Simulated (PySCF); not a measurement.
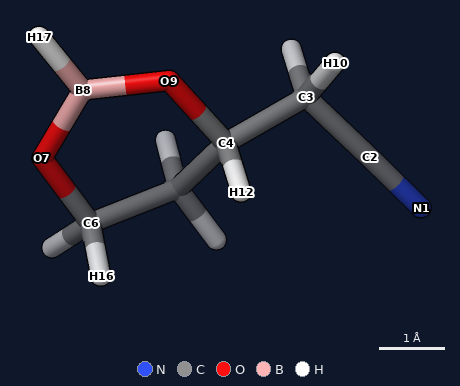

This is the input geometry for a relaxation of C5H8BNO2. A stick model, seen from a free direction.

The start comes from GFN2-xTB. Its atoms were then displaced at random by about 0.01 Å.

Theory: PySCF 2.14.0, density-fitted response routines, PBE0-D3(BJ)/def2-SVP geometry optimisation, gas phase.

```xyz
17

N     3.3817   -1.4730   -0.0560
C     2.6789   -0.5374    0.0476
C     1.7947    0.6010    0.1847
C     0.4016    0.1678    0.4880
C    -0.2349   -0.6482   -0.6734
C    -1.7147   -0.8880   -0.3730
O    -2.3808    0.3080   -0.0698
B    -1.6977    1.3587    0.4428
O    -0.3915    1.3389    0.7584
H     2.1700    1.2271    1.0247
H     1.8277    1.1919   -0.7172
H     0.3697   -0.4465    1.4134
H     0.2733   -1.5737   -0.7965
H    -0.1653   -0.0548   -1.5759
H    -2.2124   -1.3467   -1.2393
H    -1.8205   -1.5632    0.4878
H    -2.2964    2.3500    0.6639
```

Question: Predict the outcome.

Answer: N1 moves most after the best rigid fit: 0.071 Å. By element the largest moves are N 0.071 Å, H 0.055 Å, C 0.042 Å, O 0.033 Å, B 0.020 Å. Near-neighbour distances that change, for instance: C3–C4 1.490 → 1.529 Å, C5–H13 1.063 → 1.101 Å, C4–C5 1.556 → 1.519 Å, C4–O9 1.440 → 1.412 Å. Bond angles that change, for instance: H13–C5–H14 110.5° → 107.3°, C3–C4–H12 110.9° → 108.2°, O9–C4–H12 106.1° → 108.4°. After 5 geometry steps the energy has fallen by 3.74 kcal/mol. Cost: 79 s on 1 thread of Arm Neoverse V1 (shared host).

History of the run:

```tsv
step	E − E(0), kcal/mol
0	0.00
1	-2.66
2	-3.34
3	-3.69
4	-3.74
5	-3.74
```

Final geometry:

```xyz
17

N     3.4048   -1.4423   -0.1161
C     2.7137   -0.5255    0.0281
C     1.8040    0.5953    0.2100
C     0.3685    0.1466    0.4876
C    -0.2473   -0.6554   -0.6465
C    -1.7192   -0.8844   -0.3673
O    -2.3856    0.3302   -0.0905
B    -1.7074    1.3755    0.4404
O    -0.3760    1.3196    0.7370
H     2.1513    1.2171    1.0495
H     1.8191    1.2298   -0.6912
H     0.3704   -0.4686    1.4065
H     0.2783   -1.6149   -0.7686
H    -0.1310   -0.0949   -1.5907
H    -2.2163   -1.3519   -1.2305
H    -1.8479   -1.5666    0.4917
H    -2.2961    2.4022    0.6606
```

After the run, drawn alike:

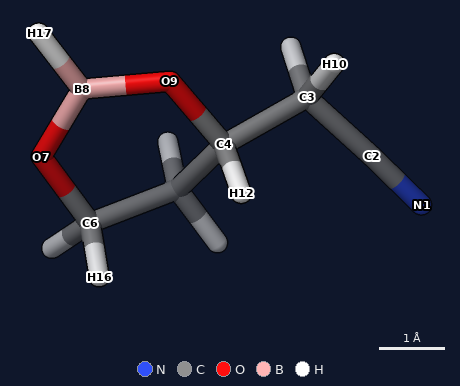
